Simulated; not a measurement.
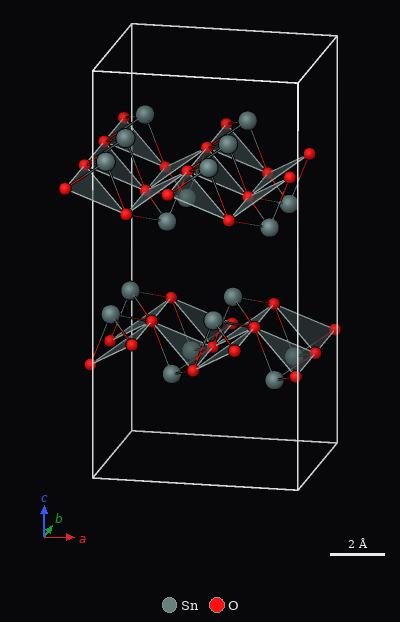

Fig. 1: The input geometry (polyhedral view of the 2 × 2 repeat of the cell, with the vacuum cut short, seen slightly off an axis; polyhedra are completed across the faces of the cell). An atom can appear more than once, as a periodic image.

# Geometry relaxation of SnO (part 1 of 3)

The run: geometry relaxation of SnO (slab, 8 atoms in the cell). Method and program: DFT PBE+D3(BJ), scalar-relativistic, plane waves, PAW, PAW set soft_1, no spin polarisation.

The input holds or restrains some coordinates. Forces given for the steps count only the free coordinates.

**Input file**
```yaml
crystal:
  lattice:
    - [3.9358458553, 0.0, 0.0]
    - [0.0, 3.3769332872, 0.0]
    - [0.0, 0.0, 22.828166116]
  atoms:
    - { symbol: Sn, position: [0.1287863884, 0.25, 0.3137261367] }
    - { symbol: Sn, position: [0.6287863884, 0.75, 0.1971249016] }
    - { symbol: O, position: [0.4312136116, 0.75, 0.2847198817] }
    - { symbol: O, position: [-0.0687863884, 0.25, 0.2261087778] }
    - { symbol: Sn, position: [1.1287863884, 1.0, 0.5832737584] }
    - { symbol: Sn, position: [0.6287863884, 0.5, 0.4666692666] }
    - { symbol: O, position: [0.8263591652, 0.5, 0.5542951585] }
    - { symbol: O, position: [1.3263591652, 1.0, 0.4956710495] }
basis:
  ecutwfc: 420
kpoints:
  mp_grid: { grid: [7, 8, 1] }
hamiltonian:
  xc: pbe
  pseudopotentials: { kind: paw, paw: { folder: soft_1 } }
  dispersion: d3bj
scf:
  occupations: { method: gaussian, width: 0.05 }
output:
  forces: true
  eigenvalues: true
  write_density: true
  write_potential: true
  elf: true
  volumetric_format: npy
relax:
  adjacent_minimum: "off"
  f_tol: 0.003
  max_steps: 20
  constraints: [{ site: 1 }, { sites: [0, 2, 3, 4, 5, 6, 7], fix: xy }]
efield:
  axis: 3
  dipole_correction: true
  ramp_width: 0.04
```

Run on 1 thread of AMD EPYC (Zen 5), 64 GiB of memory available, shared host.

Command:
```bash
dft run input.yaml --threads 1 --pin off --max-ram 3072MiB --backend cpu --events-out ev --progress --plain --runs-dir out
```

**What the program printed**
```
Engine: dft, x86_64-unknown-linux-gnu
Pseudopotentials: kind: paw
Pseudopotential: Sn, paw, valence charge 14, recommended cutoff 420 eV (normal), [file]
Pseudopotential: O, paw, valence charge 6, recommended cutoff 420 eV (normal), [file]
Functional definition: PBE
  parameter kappa = 0.804
  parameter beta = 0.06672455060314922
  exchange = pbe_x(kappa = kappa, mu = beta*pi^2/3)
  correlation = pbe_c(beta = beta)
Crystal: 8 atoms, lattice volume = 303.411 Å³
Basis set: ecut = 420 eV, 5987 PW (Γ), exchange–correlation on 54×48×320 points (8 copies of the dense FFT grid, shifted against one another)
Bands: 48, of which v1, the nominal top of the filled ones, is band 40 counted from 1 (39 counted from 0)
Symmetry: 1 space group operations
Space group: P1 (ITA 1), of the structure as read, at distance tolerance 6.7e-5 Å
k-points: 29 of 56 (time reversal used)
Non-local potential: Sn, projectors of the file, l = 0: 2, l = 1: 2, l = 2: 2, l = 3: 1
Non-local potential: O, projectors of the file, l = 0: 2, l = 1: 2, l = 2: 1
PAW form: soft (Blöchl's): semilocal exchange-correlation on the pseudo side does not see the compensation charge
PAW one-centre angular grid: Sn, 590 points (default); XC on 64 Gauss nodes
PAW one-centre angular grid: O, 110 points (default); XC on 64 Gauss nodes
Initial density: superposition of atomic densities (neutral atoms: chi_scale 0, normalization atom)
Initial wavefunctions: pseudopotential atomic-orbital guess
Functional: x = pbe(κ = 0.804, μ = 0.2195149727645171), c = pbe(β = 0.06672455060314922)
SCF iter   1: F=—  HF=-26375.876029 eV  |F-HF|=—  |Δ(HF+E_count)|=         —  Δρ=9.55e-2  dr2=3.26e1  ethr=3.10e-3  p=-0.000 e·Å  D=-1.41e-7 V/Å  ΔV_dip=0.00 eV  dr2_dipole=1.27e-9  V_vac-E_F(+/−)=6.05/6.05 eV  ⟨swp⟩=7.0  Hψ=5563  notcnv=0
efield: sawtooth ramp at fractional position 0.8702 (placed from the atoms, in the widest stretch of the axis that holds none; the zero of the levels goes with the place), width 0.0400; the density the first Hamiltonian is built on has a dipole p = -0.000 e·Å; the dipole correction subtracts the counter field D = -1.41e-7 V/Å, which shifts the + side's vacuum level by +0.00 eV against the − side's; the planar-averaged density in the ramp window peaks in size at 5.8e-7 e/Å³
preconditioner: auto → Resta (q_TF=auto, 2.185 Å⁻¹)  ε∞=2.1  [insulator: Δε(μ)=2.299 eV  Ē_g=17.978 eV  σ=0.050 eV  W_gap=1.00  n_scr=54 (ndim 8)  ℏωp=19.1 eV  f_vac=0.455  D(μ)=0.00/eV (n_scr^D=0)  ε∞_Penn≈2.1  vacuum switching on, ρ_ref=2.3e-2 e/Å³]
SCF iter   2: F=—  HF=-26369.776943 eV  |F-HF|=—  |Δ(HF+E_count)|=    6.10e0  Δρ=6.71e-2  dr2=9.68e0  ethr=3.10e-3  p=-0.000 e·Å  D=-6.86e-6 V/Å  ΔV_dip=0.00 eV  dr2_dipole=3.74e-9  V_vac-E_F(+/−)=3.48/3.48 eV  ⟨swp⟩=5.0  Hψ=3753  notcnv=0  defer=92
SCF iter   3: F=—  HF=-26367.972914 eV  |F-HF|=—  |Δ(HF+E_count)|=    1.80e0  Δρ=1.49e-2  dr2=6.00e-1  ethr=3.10e-3  p=0.000 e·Å  D=2.90e-6 V/Å  ΔV_dip=-0.00 eV  dr2_dipole=1.61e-9  V_vac-E_F(+/−)=4.54/4.54 eV  ⟨swp⟩=3.3  Hψ=2537  notcnv=0  defer=73
SCF iter   4: F=—  HF=-26367.916553 eV  |F-HF|=—  |Δ(HF+E_count)|=   5.64e-2  Δρ=5.84e-3  dr2=2.14e-1  ethr=7.50e-4  p=-0.000 e·Å  D=-3.58e-5 V/Å  ΔV_dip=0.00 eV  dr2_dipole=4.36e-8  V_vac-E_F(+/−)=3.73/3.73 eV  ⟨swp⟩=3.3  Hψ=2155  notcnv=0  defer=79
SCF iter   5: F=—  HF=-26367.880993 eV  |F-HF|=—  |Δ(HF+E_count)|=   3.56e-2  Δρ=2.55e-3  dr2=3.25e-2  ethr=2.67e-4  p=0.000 e·Å  D=1.27e-5 V/Å  ΔV_dip=-0.00 eV  dr2_dipole=1.58e-8  V_vac-E_F(+/−)=4.08/4.08 eV  ⟨swp⟩=2.9  Hψ=1848  notcnv=0  defer=78
SCF iter   6: F=—  HF=-26367.874930 eV  |F-HF|=—  |Δ(HF+E_count)|=   6.06e-3  Δρ=9.56e-4  dr2=3.41e-3  ethr=4.06e-5  p=-0.000 e·Å  D=-1.74e-5 V/Å  ΔV_dip=0.00 eV  dr2_dipole=8.96e-9  V_vac-E_F(+/−)=4.09/4.09 eV  ⟨swp⟩=2.1  Hψ=1816  notcnv=0  defer=78
SCF iter   7: F=—  HF=-26367.874858 eV  |F-HF|=—  |Δ(HF+E_count)|=   7.14e-5  Δρ=7.63e-4  dr2=2.31e-3  ethr=4.27e-6  p=0.000 e·Å  D=1.20e-5 V/Å  ΔV_dip=-0.00 eV  dr2_dipole=8.16e-9  V_vac-E_F(+/−)=4.14/4.14 eV  ⟨swp⟩=2.2  Hψ=1960  notcnv=0  defer=78
SCF iter   8: F=—  HF=-26367.874589 eV  |F-HF|=—  |Δ(HF+E_count)|=   2.70e-4  Δρ=4.08e-4  dr2=7.80e-4  ethr=2.89e-6  p=0.000 e·Å  D=5.21e-7 V/Å  ΔV_dip=-0.00 eV  dr2_dipole=4.31e-10  V_vac-E_F(+/−)=4.14/4.14 eV  ⟨swp⟩=2.0  Hψ=1489  notcnv=0  defer=78
SCF iter   9: F=—  HF=-26367.874440 eV  |F-HF|=—  |Δ(HF+E_count)|=   1.48e-4  Δρ=5.66e-5  dr2=1.46e-5  ethr=9.75e-7  p=-0.000 e·Å  D=-2.09e-6 V/Å  ΔV_dip=0.00 eV  dr2_dipole=6.79e-12  V_vac-E_F(+/−)=4.13/4.13 eV  ⟨swp⟩=2.0  Hψ=1711  notcnv=0  defer=78
SCF iter  10: F=—  HF=-26367.874473 eV  |F-HF|=—  |Δ(HF+E_count)|=   3.26e-5  Δρ=9.15e-6  dr2=2.14e-7  ethr=2.81e-10  p=-0.000 e·Å  D=-2.34e-6 V/Å  ΔV_dip=0.00 eV  dr2_dipole=3.70e-11  V_vac-E_F(+/−)=4.13/4.13 eV  ⟨swp⟩=21.2  Hψ=14264  notcnv=0
SCF iter  11: F=-26367.874473 eV  HF=-26367.874473 eV  |F-HF|=1.71e-8  |Δ(HF+E_count)|=   9.87e-8  Δρ=2.63e-6  dr2=2.24e-8  ethr=2.67e-10  p=-0.000 e·Å  D=-5.15e-6 V/Å  ΔV_dip=0.00 eV  dr2_dipole=2.90e-10  V_vac-E_F(+/−)=4.13/4.13 eV  ⟨swp⟩=9.0  Hψ=10479  notcnv=0
SCF 1 converged in 11 iterations: F = -26367.874473 eV  dr2 = 2.24e-8
  greatest PAW one-centre occupation: 0.993 electrons in one spin orbital (limit 2), on the Sn atom at site 5 (counted from 0), in its partial waves of l = 2
relax step   1: F+E_penalty+E_count = -26367.87447305 eV  Δ(F+E_penalty+E_count) = +0.000e0 eV  max|allowed force component| = 6.018e-2 eV/Å  Δτ_max = 0.0000 Å  (11 SCF iters, dr2 threshold 2.25e-7 eV, accepted)
Initial density: handed on by an earlier stage of this run
Initial wavefunctions: those handed on with the density
iter 1 solved again at ethr=2.21e-4 eV; its pass at ethr=3.10e-3 eV (dr2=1.77e-1 eV) is discarded
SCF iter   1: F=—  HF=-26367.928168 eV  |F-HF|=—  |Δ(HF+E_count)|=         —  Δρ=7.97e-3  dr2=1.78e-1  ethr=2.21e-4  p=-0.000 e·Å  D=-3.27e-6 V/Å  ΔV_dip=0.00 eV  dr2_dipole=2.04e-4  V_vac-E_F(+/−)=4.14/4.14 eV  ⟨swp⟩=1.4  Hψ=5296  notcnv=0  defer=74
efield: sawtooth ramp at fractional position 0.8702 (handed on by an earlier solve), width 0.0400; the density the first Hamiltonian is built on has a dipole p = -0.000 e·Å; the dipole correction subtracts the counter field D = -3.27e-6 V/Å, which shifts the + side's vacuum level by +0.00 eV against the − side's; the planar-averaged density in the ramp window peaks in size at 2.7e-6 e/Å³
preconditioner: auto → Resta (q_TF=auto, 2.185 Å⁻¹)  ε∞=2.2  [insulator: Δε(μ)=1.989 eV  Ē_g=17.511 eV  σ=0.050 eV  W_gap=1.00  n_scr=54 (ndim 8)  ℏωp=19.1 eV  f_vac=0.474  D(μ)=0.00/eV (n_scr^D=0)  ε∞_Penn≈2.2  vacuum switching on, ρ_ref=2.2e-2 e/Å³]
SCF iter   2: F=—  HF=-26367.884959 eV  |F-HF|=—  |Δ(HF+E_count)|=   4.32e-2  Δρ=4.01e-3  dr2=3.65e-2  ethr=2.21e-4  p=0.004 e·Å  D=2.42e-3 V/Å  ΔV_dip=-0.06 eV  dr2_dipole=1.12e-5  V_vac-E_F(+/−)=4.03/4.08 eV  ⟨swp⟩=2.0  Hψ=1951  notcnv=0  defer=74
SCF iter   3: F=—  HF=-26367.884524 eV  |F-HF|=—  |Δ(HF+E_count)|=   4.35e-4  Δρ=2.93e-3  dr2=2.48e-2  ethr=4.56e-5  p=-0.002 e·Å  D=-1.19e-3 V/Å  ΔV_dip=0.03 eV  dr2_dipole=1.94e-5  V_vac-E_F(+/−)=4.17/4.14 eV  ⟨swp⟩=2.0  Hψ=2051  notcnv=0  defer=74
SCF iter   4: F=—  HF=-26367.880291 eV  |F-HF|=—  |Δ(HF+E_count)|=   4.23e-3  Δρ=7.50e-4  dr2=1.02e-3  ethr=3.10e-5  p=-0.003 e·Å  D=-1.88e-3 V/Å  ΔV_dip=0.04 eV  dr2_dipole=7.37e-5  V_vac-E_F(+/−)=4.13/4.09 eV  ⟨swp⟩=2.0  Hψ=2011  notcnv=0  defer=74
SCF iter   5: F=—  HF=-26367.880478 eV  |F-HF|=—  |Δ(HF+E_count)|=   1.87e-4  Δρ=2.04e-4  dr2=4.09e-4  ethr=1.27e-6  p=0.003 e·Å  D=1.57e-3 V/Å  ΔV_dip=-0.04 eV  dr2_dipole=1.49e-4  V_vac-E_F(+/−)=4.07/4.11 eV  ⟨swp⟩=2.1  Hψ=2261  notcnv=0  defer=77
SCF iter   6: F=—  HF=-26367.880411 eV  |F-HF|=—  |Δ(HF+E_count)|=   6.67e-5  Δρ=6.81e-5  dr2=1.17e-5  ethr=5.12e-7  p=-0.001 e·Å  D=-6.06e-4 V/Å  ΔV_dip=0.01 eV  dr2_dipole=2.18e-7  V_vac-E_F(+/−)=4.11/4.10 eV  ⟨swp⟩=2.0  Hψ=1635  notcnv=0  defer=77
SCF iter   7: F=—  HF=-26367.880455 eV  |F-HF|=—  |Δ(HF+E_count)|=   4.38e-5  Δρ=3.70e-5  dr2=3.36e-6  ethr=1.47e-8  p=-0.001 e·Å  D=-5.00e-4 V/Å  ΔV_dip=0.01 eV  dr2_dipole=5.49e-9  V_vac-E_F(+/−)=4.11/4.10 eV  ⟨swp⟩=2.2  Hψ=2174  notcnv=0  defer=77
SCF iter   8: F=—  HF=-26367.880456 eV  |F-HF|=—  |Δ(HF+E_count)|=   8.51e-7  Δρ=1.46e-5  dr2=7.85e-7  ethr=4.20e-9  p=-0.001 e·Å  D=-4.41e-4 V/Å  ΔV_dip=0.01 eV  dr2_dipole=8.32e-8  V_vac-E_F(+/−)=4.11/4.10 eV  ⟨swp⟩=2.0  Hψ=1783  notcnv=0  defer=77
SCF iter   9: F=-26367.880456 eV  HF=-26367.880456 eV  |F-HF|=3.42e-9  |Δ(HF+E_count)|=   1.62e-7  Δρ=5.46e-6  dr2=8.72e-8  ethr=2.83e-10  p=-0.001 e·Å  D=-4.97e-4 V/Å  ΔV_dip=0.01 eV  dr2_dipole=5.03e-10  V_vac-E_F(+/−)=4.11/4.10 eV  ⟨swp⟩=19.6  Hψ=11991  notcnv=0
SCF 2 converged in 9 iterations: F = -26367.880456 eV  dr2 = 8.72e-8
relax step   2: F+E_penalty+E_count = -26367.88045626 eV  Δ(F+E_penalty+E_count) = -5.983e-3 eV  max|allowed force component| = 6.419e-2 eV/Å  Δτ_max = 0.1514 Å  (9 SCF iters, dr2 threshold 2.26e-7 eV, accepted)
SCF iter   1: F=—  HF=-26367.896030 eV  |F-HF|=—  |Δ(HF+E_count)|=         —  Δρ=4.44e-3  dr2=5.37e-2  ethr=6.91e-4  p=-0.001 e·Å  D=-4.98e-4 V/Å  ΔV_dip=0.01 eV  dr2_dipole=5.76e-5  V_vac-E_F(+/−)=4.10/4.09 eV  ⟨swp⟩=4.3  Hψ=3177  notcnv=0  defer=79
efield: sawtooth ramp at fractional position 0.8702 (handed on by an earlier solve), width 0.0400; the density the first Hamiltonian is built on has a dipole p = -0.001 e·Å; the dipole correction subtracts the counter field D = -4.98e-4 V/Å, which shifts the + side's vacuum level by +0.01 eV against the − side's; the planar-averaged density in the ramp window peaks in size at 2.5e-6 e/Å³
preconditioner: auto → Resta (q_TF=auto, 2.185 Å⁻¹)  ε∞=2.2  [insulator: Δε(μ)=1.967 eV  Ē_g=17.522 eV  σ=0.050 eV  W_gap=1.00  n_scr=54 (ndim 8)  ℏωp=19.1 eV  f_vac=0.478  D(μ)=0.00/eV (n_scr^D=0)  ε∞_Penn≈2.2  vacuum switching on, ρ_ref=2.2e-2 e/Å³]
SCF iter   2: F=—  HF=-26367.883073 eV  |F-HF|=—  |Δ(HF+E_count)|=   1.30e-2  Δρ=2.20e-3  dr2=1.10e-2  ethr=6.72e-5  p=0.001 e·Å  D=7.09e-4 V/Å  ΔV_dip=-0.02 eV  dr2_dipole=9.41e-7  V_vac-E_F(+/−)=4.07/4.08 eV  ⟨swp⟩=2.0  Hψ=2034  notcnv=0  defer=79
SCF iter   3: F=—  HF=-26367.882604 eV  |F-HF|=—  |Δ(HF+E_count)|=   4.68e-4  Δρ=1.40e-3  dr2=5.42e-3  ethr=1.37e-5  p=-0.000 e·Å  D=-6.13e-6 V/Å  ΔV_dip=0.00 eV  dr2_dipole=4.14e-5  V_vac-E_F(+/−)=4.10/4.10 eV  ⟨swp⟩=2.0  Hψ=1969  notcnv=0  defer=79
SCF iter   4: F=—  HF=-26367.881699 eV  |F-HF|=—  |Δ(HF+E_count)|=   9.05e-4  Δρ=4.31e-4  dr2=3.74e-4  ethr=6.77e-6  p=-0.002 e·Å  D=-9.66e-4 V/Å  ΔV_dip=0.02 eV  dr2_dipole=1.95e-5  V_vac-E_F(+/−)=4.11/4.08 eV  ⟨swp⟩=2.0  Hψ=1856  notcnv=0  defer=79
SCF iter   5: F=—  HF=-26367.881721 eV  |F-HF|=—  |Δ(HF+E_count)|=   2.15e-5  Δρ=7.30e-5  dr2=6.08e-5  ethr=4.67e-7  p=0.001 e·Å  D=4.33e-4 V/Å  ΔV_dip=-0.01 eV  dr2_dipole=2.04e-5  V_vac-E_F(+/−)=4.08/4.09 eV  ⟨swp⟩=2.1  Hψ=1849  notcnv=0  defer=79
SCF iter   6: F=—  HF=-26367.881716 eV  |F-HF|=—  |Δ(HF+E_count)|=   4.44e-6  Δρ=2.84e-5  dr2=2.11e-6  ethr=7.60e-8  p=-0.001 e·Å  D=-4.86e-4 V/Å  ΔV_dip=0.01 eV  dr2_dipole=3.56e-7  V_vac-E_F(+/−)=4.10/4.09 eV  ⟨swp⟩=2.0  Hψ=1703  notcnv=0  defer=79
SCF iter   7: F=—  HF=-26367.881717 eV  |F-HF|=—  |Δ(HF+E_count)|=   1.22e-6  Δρ=1.40e-5  dr2=9.70e-7  ethr=2.64e-9  p=-0.000 e·Å  D=-2.85e-4 V/Å  ΔV_dip=0.01 eV  dr2_dipole=2.20e-7  V_vac-E_F(+/−)=4.10/4.09 eV  ⟨swp⟩=2.8  Hψ=2641  notcnv=0  defer=79
SCF iter   8: F=-26367.881717 eV  HF=-26367.881718 eV  |F-HF|=5.23e-8  |Δ(HF+E_count)|=   3.16e-8  Δρ=6.19e-6  dr2=1.20e-7  ethr=3.22e-10  p=-0.001 e·Å  D=-3.65e-4 V/Å  ΔV_dip=0.01 eV  dr2_dipole=6.26e-11  V_vac-E_F(+/−)=4.10/4.09 eV  ⟨swp⟩=18.1  Hψ=12340  notcnv=0
SCF 3 converged in 8 iterations: F = -26367.881717 eV  dr2 = 1.20e-7
  greatest PAW one-centre occupation: 0.993 electrons in one spin orbital (limit 2), on the Sn atom at site 0 (counted from 0), in its partial waves of l = 2
relax step   3: F+E_penalty+E_count = -26367.88171746 eV  Δ(F+E_penalty+E_count) = -1.261e-3 eV  max|allowed force component| = 2.552e-2 eV/Å  Δτ_max = 0.0845 Å  (8 SCF iters, dr2 threshold 2.58e-7 eV, accepted)
```
